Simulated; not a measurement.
# Run report: AlSiH5Cl2O, molecular dynamics (part 1 of 3)

AlSiH5Cl2O, computed with RKS PBE-D4/def2-SVP.

It belongs to a series of runs on one base structure; here: dynamics from the highest image of the converged band. Figures and captions count atoms from 1; the log counts them from 0 in places.

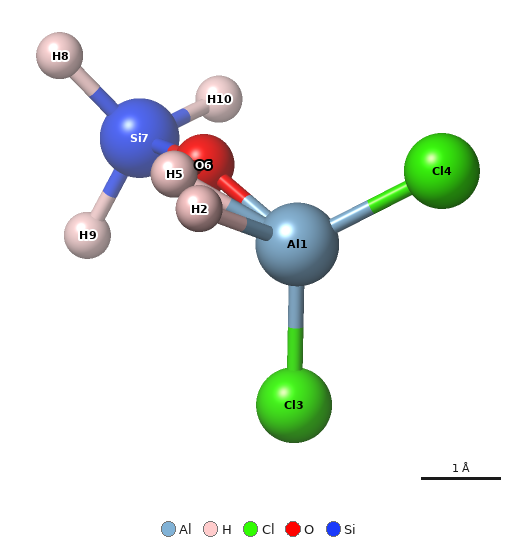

Figure 1. The input geometry (ball-and-stick view, seen at a tilt; atoms are numbered from 1 in the order of the input). Sticks mark near contacts.

**Results in brief**

| quantity | value |
| --- | --- |
| outcome | finished |
| mean temperature over the second half | 274 K |
| trajectory | 200 steps, 100 fs |
| ensemble | nve |
| temperature in the input | 100.0 K |
| time step | 0.5 fs |
| potential energy (last step) | −41618.8466 eV |
| mean-field energy (last step) | −41618.5803 eV |
| largest force (length of the vector) (last step) | 1.296 eV/Å |
| hardware | 2 threads of AMD EPYC (Zen 5), 16 GiB of memory available, shared host |
| wall time | 2.6 min (CPU time 5 min) |
| peak memory | 0.17 GiB |

**Notes**

So short a trajectory is not equilibrated.

**Input file**
```yaml
crystal:
  periodic: [false, false, false]
  atoms:
    - { symbol: Al, position_ang: [-0.575261, 0.891942, -1.316789] }
    - { symbol: H, position_ang: [0.955457, 1.691236, -1.079519] }
    - { symbol: Cl, position_ang: [-0.550239, -0.490726, -2.913114] }
    - { symbol: Cl, position_ang: [-2.227367, 2.181345, -1.083088] }
    - { symbol: H, position_ang: [0.87395, 0.998082, -0.222549] }
    - { symbol: O, position_ang: [0.099055, 0.196618, 0.266937] }
    - { symbol: Si, position_ang: [0.311913, -1.10569, 1.357377] }
    - { symbol: H, position_ang: [1.286379, -0.648821, 2.400226] }
    - { symbol: H, position_ang: [0.849127, -2.300173, 0.626907] }
    - { symbol: H, position_ang: [-1.023112, -1.413814, 1.96361] }
basis:
  gaussian: { orbitals: def2-SVP }
hamiltonian:
  xc: pbe
  dispersion: d4
md:
  timestep: 0.5
  n_steps: 200
  ensemble: nve
  temperature: 100.0
  initial_velocities: maxwell_boltzmann
  seed: 6271
```

Run as:
```bash
dft run input.yaml --threads 2 --pin off --max-ram 3072MiB --backend cpu --events-out ev --progress --plain --runs-dir out
```

**What the program printed**
```
Engine: dft, x86_64-unknown-linux-gnu
Functional definition: PBE
  parameter kappa = 0.804
  parameter beta = 0.06672455060314922
  exchange = pbe_x(kappa = kappa, mu = beta*pi^2/3)
  correlation = pbe_c(beta = beta)
1212 factors; their error is unknown
mean field evaluation 1: about -41613.3259 eV, gradient 5.2e1 eV
mean field evaluation 2: about -41587.7582 eV, gradient 1.2e2 eV
mean field evaluation 4: about -41618.3388 eV, gradient 6.0e0 eV
mean field evaluation 8: about -41618.4382 eV, gradient 3.5e-1 eV
mean field evaluation 16: about -41618.3594 eV, gradient 8.9e-5 eV
mean field -41618.35936334 eV, -1529.4464966657 hartree, gradient 3.2e-5 eV, S^2 0.000000; 0 other end points of the search recorded, 0 dependent functions left out
the calculation of the forces begins
reference -41618.35940551 eV, -1529.4464982155 hartree; 37, 37 occupied and 74, 74 virtual orbitals, 1212 factors
md step     0: t =     0.00 fs  T =   100.0 K  F+E_penalty+E_count = -41618.62177609 eV  E_kin = 0.103408 eV  conserved = -41618.51836809 eV  (27 SCF iters)
these checks for a lower state are left out or cut short: starts, cluster_reference, orbital_swaps, neighbouring_geometries, increment
1212 factors; their error is unknown
mean field -41618.35864675 eV, -1529.4464703314 hartree, gradient 6.3e-6 eV, S^2 0.000000; 0 other end points of the search recorded, 0 dependent functions left out
the calculation of the forces begins
reference -41618.35868893 eV, -1529.4464718814 hartree; 37, 37 occupied and 74, 74 virtual orbitals, 1212 factors
md step     1: t =     0.50 fs  T =    99.3 K  F+E_penalty+E_count = -41618.62102421 eV  E_kin = 0.102659 eV  conserved = -41618.51836551 eV  (31 SCF iters)
[... from here on the SCF iterations and repeated set-up lines of each step are left out, up to the last step ...]
md step     2: t =     1.00 fs  T =    97.3 K  F+E_penalty+E_count = -41618.61892678 eV  E_kin = 0.100570 eV  conserved = -41618.51835643 eV  (31 SCF iters)
md step     3: t =     1.50 fs  T =    94.1 K  F+E_penalty+E_count = -41618.61563063 eV  E_kin = 0.097288 eV  conserved = -41618.51834237 eV  (30 SCF iters)
md step     4: t =     2.00 fs  T =    90.0 K  F+E_penalty+E_count = -41618.61136788 eV  E_kin = 0.093044 eV  conserved = -41618.51832399 eV  (30 SCF iters)
md step     5: t =     2.50 fs  T =    85.2 K  F+E_penalty+E_count = -41618.60643241 eV  E_kin = 0.088129 eV  conserved = -41618.51830391 eV  (31 SCF iters)
md step     6: t =     3.00 fs  T =    80.1 K  F+E_penalty+E_count = -41618.60114492 eV  E_kin = 0.082861 eV  conserved = -41618.51828423 eV  (30 SCF iters)
md step     7: t =     3.50 fs  T =    75.0 K  F+E_penalty+E_count = -41618.59581873 eV  E_kin = 0.077552 eV  conserved = -41618.51826671 eV  (22 SCF iters)
md step     8: t =     4.00 fs  T =    70.1 K  F+E_penalty+E_count = -41618.59072854 eV  E_kin = 0.072475 eV  conserved = -41618.51825360 eV  (22 SCF iters)
md step     9: t =     4.50 fs  T =    65.6 K  F+E_penalty+E_count = -41618.58608279 eV  E_kin = 0.067837 eV  conserved = -41618.51824564 eV  (22 SCF iters)
md step    10: t =     5.00 fs  T =    61.7 K  F+E_penalty+E_count = -41618.58200846 eV  E_kin = 0.063765 eV  conserved = -41618.51824312 eV  (21 SCF iters)
md step    11: t =     5.50 fs  T =    58.3 K  F+E_penalty+E_count = -41618.57854588 eV  E_kin = 0.060300 eV  conserved = -41618.51824561 eV  (21 SCF iters)
md step    12: t =     6.00 fs  T =    55.5 K  F+E_penalty+E_count = -41618.57565597 eV  E_kin = 0.057404 eV  conserved = -41618.51825199 eV  (22 SCF iters)
md step    13: t =     6.50 fs  T =    53.2 K  F+E_penalty+E_count = -41618.57323819 eV  E_kin = 0.054978 eV  conserved = -41618.51826059 eV  (22 SCF iters)
md step    14: t =     7.00 fs  T =    51.1 K  F+E_penalty+E_count = -41618.57115635 eV  E_kin = 0.052887 eV  conserved = -41618.51826897 eV  (22 SCF iters)
md step    15: t =     7.50 fs  T =    49.3 K  F+E_penalty+E_count = -41618.56927129 eV  E_kin = 0.050995 eV  conserved = -41618.51827626 eV  (22 SCF iters)
md step    16: t =     8.00 fs  T =    47.6 K  F+E_penalty+E_count = -41618.56746802 eV  E_kin = 0.049187 eV  conserved = -41618.51828060 eV  (22 SCF iters)
md step    17: t =     8.50 fs  T =    45.8 K  F+E_penalty+E_count = -41618.56568176 eV  E_kin = 0.047401 eV  conserved = -41618.51828053 eV  (22 SCF iters)
md step    18: t =     9.00 fs  T =    44.1 K  F+E_penalty+E_count = -41618.56391448 eV  E_kin = 0.045638 eV  conserved = -41618.51827620 eV  (22 SCF iters)
md step    19: t =     9.50 fs  T =    42.5 K  F+E_penalty+E_count = -41618.56223694 eV  E_kin = 0.043969 eV  conserved = -41618.51826788 eV  (22 SCF iters)
md step    20: t =    10.00 fs  T =    41.1 K  F+E_penalty+E_count = -41618.56078075 eV  E_kin = 0.042524 eV  conserved = -41618.51825702 eV  (23 SCF iters)
md step    21: t =    10.50 fs  T =    40.1 K  F+E_penalty+E_count = -41618.55971748 eV  E_kin = 0.041472 eV  conserved = -41618.51824534 eV  (22 SCF iters)
md step    22: t =    11.00 fs  T =    39.6 K  F+E_penalty+E_count = -41618.55923120 eV  E_kin = 0.040996 eV  conserved = -41618.51823475 eV  (28 SCF iters)
md step    23: t =    11.50 fs  T =    39.9 K  F+E_penalty+E_count = -41618.55948830 eV  E_kin = 0.041261 eV  conserved = -41618.51822699 eV  (21 SCF iters)
md step    24: t =    12.00 fs  T =    41.0 K  F+E_penalty+E_count = -41618.56061028 eV  E_kin = 0.042387 eV  conserved = -41618.51822331 eV  (23 SCF iters)
md step    25: t =    12.50 fs  T =    43.0 K  F+E_penalty+E_count = -41618.56265426 eV  E_kin = 0.044430 eV  conserved = -41618.51822428 eV  (24 SCF iters)
md step    26: t =    13.00 fs  T =    45.8 K  F+E_penalty+E_count = -41618.56560417 eV  E_kin = 0.047374 eV  conserved = -41618.51822971 eV  (23 SCF iters)
md step    27: t =    13.50 fs  T =    49.4 K  F+E_penalty+E_count = -41618.56937349 eV  E_kin = 0.051135 eV  conserved = -41618.51823884 eV  (30 SCF iters)
md step    28: t =    14.00 fs  T =    53.7 K  F+E_penalty+E_count = -41618.57381791 eV  E_kin = 0.055567 eV  conserved = -41618.51825044 eV  (30 SCF iters)
md step    29: t =    14.50 fs  T =    58.5 K  F+E_penalty+E_count = -41618.57875501 eV  E_kin = 0.060492 eV  conserved = -41618.51826318 eV  (31 SCF iters)
md step    30: t =    15.00 fs  T =    63.5 K  F+E_penalty+E_count = -41618.58398679 eV  E_kin = 0.065711 eV  conserved = -41618.51827575 eV  (31 SCF iters)
md step    31: t =    15.50 fs  T =    68.7 K  F+E_penalty+E_count = -41618.58932131 eV  E_kin = 0.071034 eV  conserved = -41618.51828717 eV  (31 SCF iters)
md step    32: t =    16.00 fs  T =    73.8 K  F+E_penalty+E_count = -41618.59459032 eV  E_kin = 0.076293 eV  conserved = -41618.51829683 eV  (31 SCF iters)
md step    33: t =    16.50 fs  T =    78.7 K  F+E_penalty+E_count = -41618.59966117 eV  E_kin = 0.081357 eV  conserved = -41618.51830432 eV  (30 SCF iters)
md step    34: t =    17.00 fs  T =    83.3 K  F+E_penalty+E_count = -41618.60444409 eV  E_kin = 0.086134 eV  conserved = -41618.51831054 eV  (29 SCF iters)
md step    35: t =    17.50 fs  T =    87.6 K  F+E_penalty+E_count = -41618.60889098 eV  E_kin = 0.090577 eV  conserved = -41618.51831443 eV  (29 SCF iters)
md step    36: t =    18.00 fs  T =    91.6 K  F+E_penalty+E_count = -41618.61299920 eV  E_kin = 0.094683 eV  conserved = -41618.51831645 eV  (29 SCF iters)
md step    37: t =    18.50 fs  T =    95.2 K  F+E_penalty+E_count = -41618.61681153 eV  E_kin = 0.098495 eV  conserved = -41618.51831605 eV  (30 SCF iters)
md step    38: t =    19.00 fs  T =    98.7 K  F+E_penalty+E_count = -41618.62042493 eV  E_kin = 0.102113 eV  conserved = -41618.51831204 eV  (29 SCF iters)
md step    39: t =    19.50 fs  T =   102.2 K  F+E_penalty+E_count = -41618.62400565 eV  E_kin = 0.105703 eV  conserved = -41618.51830288 eV  (29 SCF iters)
md step    40: t =    20.00 fs  T =   105.9 K  F+E_penalty+E_count = -41618.62780717 eV  E_kin = 0.109520 eV  conserved = -41618.51828759 eV  (29 SCF iters)
md step    41: t =    20.50 fs  T =   110.2 K  F+E_penalty+E_count = -41618.63217647 eV  E_kin = 0.113910 eV  conserved = -41618.51826658 eV  (28 SCF iters)
md step    42: t =    21.00 fs  T =   115.4 K  F+E_penalty+E_count = -41618.63753066 eV  E_kin = 0.119286 eV  conserved = -41618.51824441 eV  (27 SCF iters)
md step    43: t =    21.50 fs  T =   121.9 K  F+E_penalty+E_count = -41618.64427930 eV  E_kin = 0.126051 eV  conserved = -41618.51822875 eV  (28 SCF iters)
md step    44: t =    22.00 fs  T =   130.0 K  F+E_penalty+E_count = -41618.65269621 eV  E_kin = 0.134467 eV  conserved = -41618.51822945 eV  (28 SCF iters)
md step    45: t =    22.50 fs  T =   139.8 K  F+E_penalty+E_count = -41618.66277087 eV  E_kin = 0.144517 eV  conserved = -41618.51825408 eV  (27 SCF iters)
md step    46: t =    23.00 fs  T =   150.7 K  F+E_penalty+E_count = -41618.67410708 eV  E_kin = 0.155805 eV  conserved = -41618.51830209 eV  (28 SCF iters)
md step    47: t =    23.50 fs  T =   162.1 K  F+E_penalty+E_count = -41618.68594266 eV  E_kin = 0.167580 eV  conserved = -41618.51836313 eV  (27 SCF iters)
md step    48: t =    24.00 fs  T =   173.0 K  F+E_penalty+E_count = -41618.69731743 eV  E_kin = 0.178898 eV  conserved = -41618.51841972 eV  (28 SCF iters)
md step    49: t =    24.50 fs  T =   182.7 K  F+E_penalty+E_count = -41618.70734649 eV  E_kin = 0.188892 eV  conserved = -41618.51845438 eV  (28 SCF iters)
md step    50: t =    25.00 fs  T =   190.5 K  F+E_penalty+E_count = -41618.71549558 eV  E_kin = 0.197040 eV  conserved = -41618.51845604 eV  (28 SCF iters)
md step    51: t =    25.50 fs  T =   196.6 K  F+E_penalty+E_count = -41618.72175297 eV  E_kin = 0.203329 eV  conserved = -41618.51842420 eV  (28 SCF iters)
md step    52: t =    26.00 fs  T =   201.4 K  F+E_penalty+E_count = -41618.72663462 eV  E_kin = 0.208266 eV  conserved = -41618.51836889 eV  (28 SCF iters)
md step    53: t =    26.50 fs  T =   205.7 K  F+E_penalty+E_count = -41618.73102593 eV  E_kin = 0.212719 eV  conserved = -41618.51830723 eV  (28 SCF iters)
md step    54: t =    27.00 fs  T =   210.5 K  F+E_penalty+E_count = -41618.73591365 eV  E_kin = 0.217656 eV  conserved = -41618.51825811 eV  (27 SCF iters)
md step    55: t =    27.50 fs  T =   216.5 K  F+E_penalty+E_count = -41618.74208527 eV  E_kin = 0.223847 eV  conserved = -41618.51823784 eV  (28 SCF iters)
md step    56: t =    28.00 fs  T =   224.0 K  F+E_penalty+E_count = -41618.74986927 eV  E_kin = 0.231613 eV  conserved = -41618.51825643 eV  (28 SCF iters)
md step    57: t =    28.50 fs  T =   232.7 K  F+E_penalty+E_count = -41618.75897987 eV  E_kin = 0.240666 eV  conserved = -41618.51831420 eV  (28 SCF iters)
md step    58: t =    29.00 fs  T =   241.9 K  F+E_penalty+E_count = -41618.76851861 eV  E_kin = 0.250119 eV  conserved = -41618.51839923 eV  (27 SCF iters)
md step    59: t =    29.50 fs  T =   250.2 K  F+E_penalty+E_count = -41618.77716930 eV  E_kin = 0.258682 eV  conserved = -41618.51848698 eV  (28 SCF iters)
md step    60: t =    30.00 fs  T =   256.3 K  F+E_penalty+E_count = -41618.78358734 eV  E_kin = 0.265043 eV  conserved = -41618.51854473 eV  (28 SCF iters)
md step    61: t =    30.50 fs  T =   259.5 K  F+E_penalty+E_count = -41618.78690846 eV  E_kin = 0.268366 eV  conserved = -41618.51854259 eV  (28 SCF iters)
md step    62: t =    31.00 fs  T =   259.9 K  F+E_penalty+E_count = -41618.78719762 eV  E_kin = 0.268727 eV  conserved = -41618.51847049 eV  (26 SCF iters)
md step    63: t =    31.50 fs  T =   258.4 K  F+E_penalty+E_count = -41618.78558107 eV  E_kin = 0.267229 eV  conserved = -41618.51835242 eV  (27 SCF iters)
md step    64: t =    32.00 fs  T =   256.9 K  F+E_penalty+E_count = -41618.78386680 eV  E_kin = 0.265625 eV  conserved = -41618.51824173 eV  (27 SCF iters)
md step    65: t =    32.50 fs  T =   256.8 K  F+E_penalty+E_count = -41618.78373392 eV  E_kin = 0.265539 eV  conserved = -41618.51819461 eV  (28 SCF iters)
md step    66: t =    33.00 fs  T =   258.9 K  F+E_penalty+E_count = -41618.78590460 eV  E_kin = 0.267673 eV  conserved = -41618.51823151 eV  (28 SCF iters)
md step    67: t =    33.50 fs  T =   262.6 K  F+E_penalty+E_count = -41618.78983187 eV  E_kin = 0.271507 eV  conserved = -41618.51832525 eV  (28 SCF iters)
md step    68: t =    34.00 fs  T =   266.6 K  F+E_penalty+E_count = -41618.79410627 eV  E_kin = 0.275687 eV  conserved = -41618.51841933 eV  (28 SCF iters)
md step    69: t =    34.50 fs  T =   269.6 K  F+E_penalty+E_count = -41618.79730194 eV  E_kin = 0.278837 eV  conserved = -41618.51846484 eV  (28 SCF iters)
md step    70: t =    35.00 fs  T =   271.0 K  F+E_penalty+E_count = -41618.79872407 eV  E_kin = 0.280279 eV  conserved = -41618.51844491 eV  (27 SCF iters)
md step    71: t =    35.50 fs  T =   271.1 K  F+E_penalty+E_count = -41618.79868180 eV  E_kin = 0.280306 eV  conserved = -41618.51837550 eV  (28 SCF iters)
md step    72: t =    36.00 fs  T =   270.7 K  F+E_penalty+E_count = -41618.79825758 eV  E_kin = 0.279967 eV  conserved = -41618.51829029 eV  (28 SCF iters)
md step    73: t =    36.50 fs  T =   271.3 K  F+E_penalty+E_count = -41618.79878721 eV  E_kin = 0.280563 eV  conserved = -41618.51822402 eV  (29 SCF iters)
md step    74: t =    37.00 fs  T =   273.8 K  F+E_penalty+E_count = -41618.80130954 eV  E_kin = 0.283107 eV  conserved = -41618.51820232 eV  (29 SCF iters)
md step    75: t =    37.50 fs  T =   278.4 K  F+E_penalty+E_count = -41618.80616452 eV  E_kin = 0.287930 eV  conserved = -41618.51823443 eV  (28 SCF iters)
md step    76: t =    38.00 fs  T =   284.8 K  F+E_penalty+E_count = -41618.81283864 eV  E_kin = 0.294526 eV  conserved = -41618.51831300 eV  (28 SCF iters)
md step    77: t =    38.50 fs  T =   291.7 K  F+E_penalty+E_count = -41618.82008448 eV  E_kin = 0.301670 eV  conserved = -41618.51841437 eV  (28 SCF iters)
md step    78: t =    39.00 fs  T =   297.7 K  F+E_penalty+E_count = -41618.82630549 eV  E_kin = 0.307804 eV  conserved = -41618.51850169 eV  (27 SCF iters)
md step    79: t =    39.50 fs  T =   301.3 K  F+E_penalty+E_count = -41618.83013718 eV  E_kin = 0.311601 eV  conserved = -41618.51853602 eV  (27 SCF iters)
md step    80: t =    40.00 fs  T =   302.3 K  F+E_penalty+E_count = -41618.83104995 eV  E_kin = 0.312556 eV  conserved = -41618.51849378 eV  (28 SCF iters, 3 dispersion substeps)
md step    81: t =    40.50 fs  T =   301.1 K  F+E_penalty+E_count = -41618.82969664 eV  E_kin = 0.311311 eV  conserved = -41618.51838552 eV  (27 SCF iters, 3 dispersion substeps)
md step    82: t =    41.00 fs  T =   299.3 K  F+E_penalty+E_count = -41618.82772738 eV  E_kin = 0.309466 eV  conserved = -41618.51826143 eV  (27 SCF iters, 3 dispersion substeps)
md step    83: t =    41.50 fs  T =   298.7 K  F+E_penalty+E_count = -41618.82701795 eV  E_kin = 0.308830 eV  conserved = -41618.51818838 eV  (28 SCF iters, 3 dispersion substeps)
md step    84: t =    42.00 fs  T =   300.2 K  F+E_penalty+E_count = -41618.82866522 eV  E_kin = 0.310457 eV  conserved = -41618.51820801 eV  (27 SCF iters, 3 dispersion substeps)
md step    85: t =    42.50 fs  T =   303.7 K  F+E_penalty+E_count = -41618.83237000 eV  E_kin = 0.314063 eV  conserved = -41618.51830724 eV  (28 SCF iters, 3 dispersion substeps)
md step    86: t =    43.00 fs  T =   307.7 K  F+E_penalty+E_count = -41618.83663434 eV  E_kin = 0.318207 eV  conserved = -41618.51842762 eV  (28 SCF iters, 3 dispersion substeps)
md step    87: t =    43.50 fs  T =   310.5 K  F+E_penalty+E_count = -41618.83963408 eV  E_kin = 0.321128 eV  conserved = -41618.51850567 eV  (28 SCF iters, 3 dispersion substeps)
md step    88: t =    44.00 fs  T =   311.1 K  F+E_penalty+E_count = -41618.84018217 eV  E_kin = 0.321673 eV  conserved = -41618.51850872 eV  (27 SCF iters, 3 dispersion substeps)
md step    89: t =    44.50 fs  T =   309.3 K  F+E_penalty+E_count = -41618.83824124 eV  E_kin = 0.319797 eV  conserved = -41618.51844419 eV  (27 SCF iters, 3 dispersion substeps)
```
